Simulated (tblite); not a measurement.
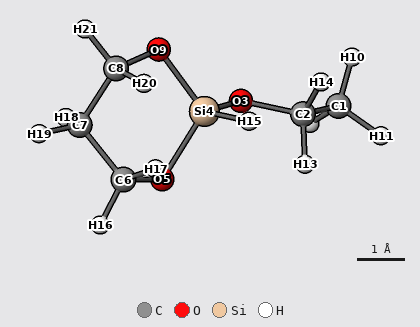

Fig. 1: The structure as given in the input (ball-and-stick view, seen at a tilt; atoms are numbered from 1 in the order of the input). Bond lengths as drawn: C–C 1.51 to 1.53 Å, C–H 1.10 to 1.14 Å, C–O 1.39 to 1.40 Å, H–Si 1.48 Å and O–Si 1.71 to 1.74 Å.

**Run report: C₅H₁₂O₃Si, geometry relaxation**

System: C₅H₁₂O₃Si, SMILES CCO[SiH]1OCCCO1.
Method: GFN2-xTB geometry optimisation, gas phase (tblite 0.8.0).

It belongs to a series of runs on one base structure; here: constitutional isomer.

### Output
```
step      E/eV     max force
  0    -839.63406    3.735
  1    -840.12182    1.871
  2    -840.33026    1.713
  3    -840.39521    0.678
  4    -840.45777    0.517
  5    -840.49122    0.565
  6    -840.53978    0.695
  7    -840.59001    0.521
  8    -840.62753    0.440
  9    -840.66187    0.478
 10    -840.69857    0.625
 11    -840.73654    0.642
 12    -840.77682    0.505
 13    -840.81533    0.523
 14    -840.84917    0.586
 15    -840.88043    0.540
 16    -840.89935    0.266
 17    -840.90846    0.198
 18    -840.91540    0.186
 19    -840.92124    0.212
 20    -840.92651    0.170
 21    -840.93143    0.165
 22    -840.93636    0.165
 23    -840.94218    0.246
 24    -840.94886    0.257
 25    -840.95460    0.167
 26    -840.95940    0.176
 27    -840.96440    0.231
 28    -840.96979    0.274
 29    -840.97480    0.185
 30    -840.97855    0.150
 31    -840.98113    0.152
 32    -840.98423    0.190
 33    -840.98822    0.197
 34    -840.99243    0.150
 35    -840.99685    0.168
 36    -841.00193    0.157
 37    -841.00694    0.199
 38    -841.01102    0.144
 39    -841.01383    0.111
 40    -841.01602    0.106
 41    -841.01875    0.176
 42    -841.02198    0.205
 43    -841.02478    0.149
 44    -841.02708    0.123
 45    -841.02947    0.159
 46    -841.03252    0.173
 47    -841.03457    0.113
 48    -841.03590    0.074
 49    -841.03690    0.086
 50    -841.03819    0.119
 51    -841.03978    0.111
 52    -841.04118    0.078
 53    -841.04219    0.080
 54    -841.04301    0.088
 55    -841.04382    0.086
 56    -841.04458    0.060
 57    -841.04522    0.053
 58    -841.04592    0.063
 59    -841.04660    0.066
 60    -841.04714    0.046
 61    -841.04749    0.045
 62    -841.04781    0.040
 63    -841.04814    0.044
 64    -841.04847    0.041
 65    -841.04871    0.030
 66    -841.04888    0.026
 67    -841.04901    0.027
 68    -841.04913    0.022
 69    -841.04920    0.020
 70    -841.04925    0.020
 71    -841.04931    0.020
 72    -841.04938    0.018
 73    -841.04947    0.020
 74    -841.04957    0.018
 75    -841.04966    0.021
 76    -841.04977    0.023
 77    -841.04992    0.026
 78    -841.05008    0.030
 79    -841.05025    0.029
 80    -841.05039    0.031
 81    -841.05052    0.028
 82    -841.05062    0.019
 83    -841.05069    0.017
 84    -841.05074    0.017
 85    -841.05078    0.015
 86    -841.05082    0.015
 87    -841.05088    0.018
 88    -841.05095    0.015
 89    -841.05101    0.016
 90    -841.05106    0.016
 91    -841.05112    0.016
 92    -841.05117    0.015
 93    -841.05121    0.017
 94    -841.05124    0.015
 95    -841.05126    0.012
 96    -841.05130    0.013
 97    -841.05133    0.011
 98    -841.05137    0.012
 99    -841.05140    0.013
100    -841.05142    0.014
101    -841.05146    0.017
102    -841.05151    0.014
103    -841.05155    0.016
104    -841.05158    0.018
105    -841.05162    0.020
106    -841.05167    0.019
107    -841.05176    0.022
108    -841.05187    0.026
109    -841.05198    0.026
110    -841.05209    0.023
111    -841.05223    0.025
112    -841.05238    0.020
113    -841.05248    0.016
114    -841.05254    0.016
115    -841.05257    0.015
116    -841.05262    0.014
117    -841.05268    0.012
118    -841.05276    0.017
119    -841.05284    0.019
120    -841.05291    0.019
121    -841.05295    0.014
122    -841.05299    0.014
123    -841.05303    0.013
124    -841.05308    0.015
125    -841.05311    0.014
126    -841.05314    0.013
127    -841.05316    0.013
128    -841.05320    0.013
129    -841.05325    0.017
130    -841.05332    0.018
131    -841.05339    0.018
132    -841.05345    0.018
133    -841.05352    0.019
134    -841.05358    0.019
135    -841.05364    0.019
136    -841.05370    0.015
137    -841.05376    0.017
138    -841.05379    0.016
139    -841.05382    0.011
140    -841.05384    0.009
```

### Trajectory as extended XYZ (Å, eV, eV/Å), 5 of the 141 frames kept, from step=0 to step=140
```
21
Properties=species:S:1:pos:R:3:forces:R:3 step=0 energy=-839.63406
C     3.8239   -0.2816   -0.2473    1.0690  -0.6140   0.2080
C     2.4671    0.0478    0.3374    0.6820  -0.5780   0.4000
O     1.4959   -0.2086   -0.6231   -3.3760   1.0860   1.1730
Si   -0.0136    0.1991    0.1361    0.8010  -1.4490  -2.0980
O    -0.8198   -1.2895    0.4885    1.3770   1.8680  -0.4140
C    -2.1276   -0.9343    0.8235    0.1040   0.4800   0.6180
C    -2.7680   -0.3006   -0.3944   -0.6830   0.1200  -0.2370
C    -2.2886    1.1554   -0.4154   -0.3630   0.0600  -0.1190
O    -0.9596    1.2235   -0.8535    1.2720  -1.5020   1.2760
H     4.2422    0.5530   -0.8463   -0.3370  -0.6420   0.3590
H     4.5264   -0.5376    0.5875   -0.4380   0.4120  -0.7490
H     3.7385   -1.1964   -0.8699    0.0230   0.6850   0.2530
H     2.2469   -0.6419    1.2068    0.4740   0.9360  -0.4950
H     2.4305    1.1145    0.6139    0.0870  -0.4650   0.3110
H     0.1860    0.8654    1.4371   -0.1350  -0.0720  -0.3060
H    -2.6890   -1.7931    1.2457    0.4820   0.3470  -0.3000
H    -2.0038   -0.1012    1.5867   -0.8780  -1.1560  -0.1600
H    -2.4251   -0.8146   -1.3345   -0.4340   0.4380   0.9530
H    -3.8652   -0.3516   -0.2821    0.3880   0.1030  -0.3040
H    -2.2896    1.5237    0.6397   -0.5570   0.1730  -0.7560
H    -2.9164    1.7856   -1.0820    0.4420  -0.2290   0.3870
21
Properties=species:S:1:pos:R:3:forces:R:3 step=35 energy=-840.99685
C     3.7753   -0.3589   -0.4125    0.0070   0.0400   0.0460
C     2.6296    0.0134    0.5149    0.0270   0.0300  -0.0460
O     1.4434    0.0898   -0.2290    0.0250   0.0120   0.0500
Si    0.0115    0.3988    0.4108   -0.0060  -0.0140   0.0550
O    -0.7506   -1.0013    0.7505   -0.1520   0.0110   0.0570
C    -2.1538   -0.9940    0.8092   -0.0700   0.0250  -0.0170
C    -2.7936   -0.2924   -0.3908    0.0640   0.0410   0.0010
C    -2.2522    1.1299   -0.5497   -0.0330   0.0180   0.0030
O    -0.8603    1.1847   -0.7113   -0.0690  -0.0700   0.0050
H     3.9032    0.4254   -1.1561   -0.0260  -0.1340  -0.0410
H     4.6995   -0.4592    0.1524   -0.0440  -0.0270  -0.0040
H     3.5454   -1.3023   -0.9050    0.0650   0.1200  -0.0160
H     2.5247   -0.7265    1.3190   -0.0360   0.0360  -0.1060
H     2.8106    0.9911    0.9780    0.0390  -0.0530   0.0180
H     0.0805    1.2254    1.6230    0.0020  -0.0330   0.0060
H    -2.4799   -2.0383    0.8567    0.0210   0.0150  -0.0140
H    -2.4667   -0.4906    1.7341   -0.0050   0.0040  -0.0400
H    -2.5810   -0.8602   -1.3001    0.0760   0.0490   0.0830
H    -3.8788   -0.2474   -0.2489    0.1660  -0.0190  -0.0200
H    -2.5234    1.7179    0.3364   -0.0360  -0.0160   0.0100
H    -2.6924    1.6115   -1.4275   -0.0150  -0.0350  -0.0310
21
Properties=species:S:1:pos:R:3:forces:R:3 step=70 energy=-841.04925
C     3.6851   -0.3767   -0.5134    0.0010  -0.0020  -0.0010
C     2.6281   -0.0227    0.5210    0.0040   0.0020  -0.0040
O     1.3992    0.1848   -0.1142   -0.0010  -0.0050   0.0140
Si   -0.0042    0.4853    0.5948    0.0010   0.0030   0.0060
O    -0.7881   -0.8962    0.9721    0.0050  -0.0030   0.0100
C    -2.1842   -0.9475    0.8509    0.0040  -0.0020   0.0010
C    -2.6602   -0.3380   -0.4623    0.0030   0.0000   0.0000
C    -2.2496    1.1270   -0.5551    0.0060   0.0040  -0.0010
O    -0.8602    1.2877   -0.5268    0.0100  -0.0040  -0.0150
H     3.7088    0.3872   -1.2857    0.0080   0.0000   0.0100
H     4.6615   -0.4410   -0.0406   -0.0060  -0.0040  -0.0020
H     3.4496   -1.3310   -0.9758   -0.0110   0.0070  -0.0150
H     2.5314   -0.8256    1.2602   -0.0060   0.0080  -0.0050
H     2.9086    0.8938    1.0536   -0.0060   0.0000   0.0010
H     0.1090    1.2941    1.8110   -0.0080  -0.0020  -0.0010
H    -2.4707   -2.0022    0.9116   -0.0020  -0.0010   0.0050
H    -2.6404   -0.4095    1.6923    0.0020  -0.0040  -0.0020
H    -2.1925   -0.8781   -1.2867   -0.0020  -0.0060   0.0040
H    -3.7441   -0.4253   -0.5381    0.0030   0.0060  -0.0040
H    -2.6929    1.6863    0.2793   -0.0040   0.0000   0.0030
H    -2.6032    1.5646   -1.4940   -0.0010   0.0020  -0.0040
21
Properties=species:S:1:pos:R:3:forces:R:3 step=105 energy=-841.05162
C     3.6758   -0.3668   -0.5251    0.0000  -0.0050   0.0020
C     2.6311   -0.0259    0.5264   -0.0040   0.0010  -0.0040
O     1.3996    0.2015   -0.0958   -0.0030   0.0010   0.0020
Si   -0.0070    0.4970    0.6077    0.0080  -0.0020   0.0040
O    -0.7891   -0.8831    0.9964    0.0020  -0.0030   0.0060
C    -2.1843   -0.9400    0.8648    0.0000   0.0040  -0.0070
C    -2.6499   -0.3504   -0.4614   -0.0010  -0.0050  -0.0090
C    -2.2440    1.1152   -0.5693   -0.0020  -0.0010  -0.0010
O    -0.8556    1.2814   -0.5323   -0.0010   0.0000   0.0040
H     3.7674    0.4491   -1.2368   -0.0170   0.0010   0.0100
H     4.6391   -0.5394   -0.0531   -0.0040   0.0020   0.0090
H     3.3752   -1.2625   -1.0613    0.0060   0.0000  -0.0110
H     2.5346   -0.8453    1.2476   -0.0100   0.0070  -0.0080
H     2.9202    0.8768    1.0776    0.0040  -0.0070   0.0020
H     0.0909    1.3149    1.8190    0.0020   0.0050  -0.0080
H    -2.4690   -1.9945    0.9390    0.0010   0.0030   0.0030
H    -2.6498   -0.3903    1.6932    0.0080  -0.0060   0.0050
H    -2.1716   -0.9010   -1.2727   -0.0010   0.0020  -0.0010
H    -3.7326   -0.4419   -0.5490    0.0080   0.0010   0.0060
H    -2.6976    1.6815    0.2550    0.0050   0.0040   0.0020
H    -2.5923    1.5407   -1.5157    0.0010  -0.0020  -0.0060
21
Properties=species:S:1:pos:R:3:forces:R:3 step=140 energy=-841.05384
C     3.6754   -0.3488   -0.5198   -0.0030   0.0010   0.0030
C     2.6012   -0.0788    0.5218    0.0000  -0.0020   0.0030
O     1.4052    0.2637   -0.1175    0.0040  -0.0010   0.0040
Si   -0.0041    0.5477    0.5860    0.0020  -0.0010  -0.0020
O    -0.7606   -0.8349    1.0163    0.0000   0.0020   0.0070
C    -2.1551   -0.9214    0.8909   -0.0010   0.0020   0.0000
C    -2.6369   -0.3679   -0.4451   -0.0030  -0.0020  -0.0020
C    -2.2541    1.1010   -0.5897   -0.0020  -0.0010  -0.0010
O    -0.8683    1.2892   -0.5697   -0.0010   0.0010  -0.0010
H     3.8245    0.5348   -1.1339   -0.0020   0.0050   0.0010
H     4.6102   -0.6095   -0.0315    0.0030   0.0010  -0.0010
H     3.3660   -1.1682   -1.1624    0.0040  -0.0020  -0.0040
H     2.4415   -0.9649    1.1459    0.0030   0.0000   0.0000
H     2.9012    0.7463    1.1788   -0.0020  -0.0030  -0.0040
H     0.0911    1.4015    1.7726   -0.0030  -0.0080  -0.0020
H    -2.4191   -1.9794    0.9875    0.0030   0.0010  -0.0010
H    -2.6272   -0.3655    1.7111    0.0010   0.0030   0.0020
H    -2.1561   -0.9290   -1.2478   -0.0010   0.0010   0.0010
H    -3.7185   -0.4776   -0.5221   -0.0010   0.0020   0.0000
H    -2.7080    1.6799    0.2255   -0.0010   0.0010   0.0000
H    -2.6173    1.4987   -1.5427    0.0000   0.0000  -0.0030
```

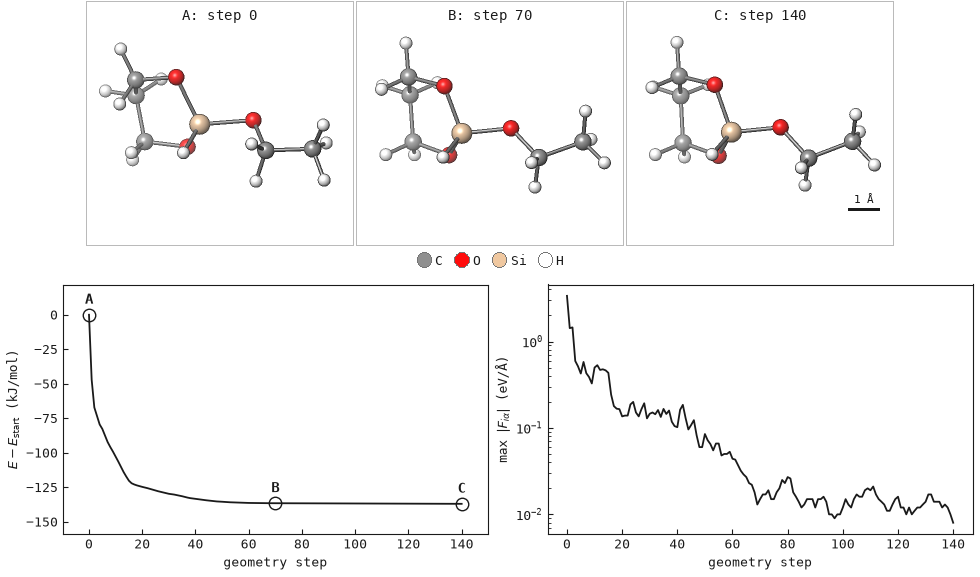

Fig. 2: Frames of the relaxation (ball-and-stick view, seen at a tilt) above the curves, on which the letters mark them (steps are counted from 0).

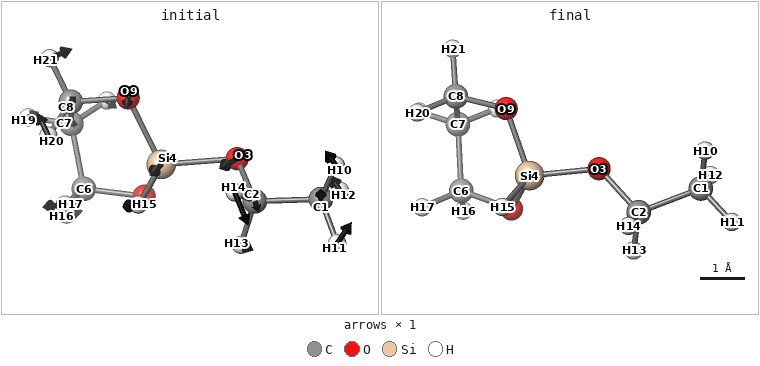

Fig. 3: Before (left) and after (right) the relaxation, at one scale (ball-and-stick view, seen at a tilt). The black arrows give the displacements, at true length. After 140 geometry steps the energy has fallen by 137.0 kJ/mol. Largest force component: 3.4 eV/Å at the start, 0.008 eV/Å at the end. The atom that moves furthest after the best rigid fit is H14 (0.83 Å). By element the largest moves are H 0.83 Å, O 0.70 Å, Si 0.57 Å, C 0.32 Å. Distances before and after: O3–Si4 1.738 → 1.601 Å, Si4–O5 1.729 → 1.634 Å, Si4–O9 1.710 → 1.622 Å, C6–H17 1.137 → 1.098 Å. Among the angles that change: C2–O3–Si4 105.2° → 126.5°, Si4–O5–C6 105.5° → 119.3°, Si4–O9–C8 108.3° → 118.5°. (Atoms are counted from 1 in the order of the input.)

The run was set up as follows.

### Input file
```
{"job": {"kind": "relax", "xc": "GFN2-xTB", "basis": "xTB"}, "charge": 0, "multiplicity": 1}
C      3.823900    -0.281600    -0.247300
C      2.467100     0.047800     0.337400
O      1.495900    -0.208600    -0.623100
Si    -0.013600     0.199100     0.136100
O     -0.819800    -1.289500     0.488500
C     -2.127600    -0.934300     0.823500
C     -2.768000    -0.300600    -0.394400
C     -2.288600     1.155400    -0.415400
O     -0.959600     1.223500    -0.853500
H      4.242200     0.553000    -0.846300
H      4.526400    -0.537600     0.587500
H      3.738500    -1.196400    -0.869900
H      2.246900    -0.641900     1.206800
H      2.430500     1.114500     0.613900
H      0.186000     0.865400     1.437100
H     -2.689000    -1.793100     1.245700
H     -2.003800    -0.101200     1.586700
H     -2.425100    -0.814600    -1.334500
H     -3.865200    -0.351600    -0.282100
H     -2.289600     1.523700     0.639700
H     -2.916400     1.785600    -1.082000
```

The first line tells a small driver script what to run in tblite; the rest is the geometry in Å.

Run as:
```bash
OMP_NUM_THREADS=1 python <driver script> task.json out
```

### Summary

| quantity | value |
| --- | --- |
| outcome | converged |
| total energy | −841.0538 eV |
| hardware | 1 CPU thread, shared host |
| wall time | 1.2 s |
| peak memory | 0.18 GiB |

Hardware: one thread of Intel Xeon 6975P-C. The machine was shared with other jobs.
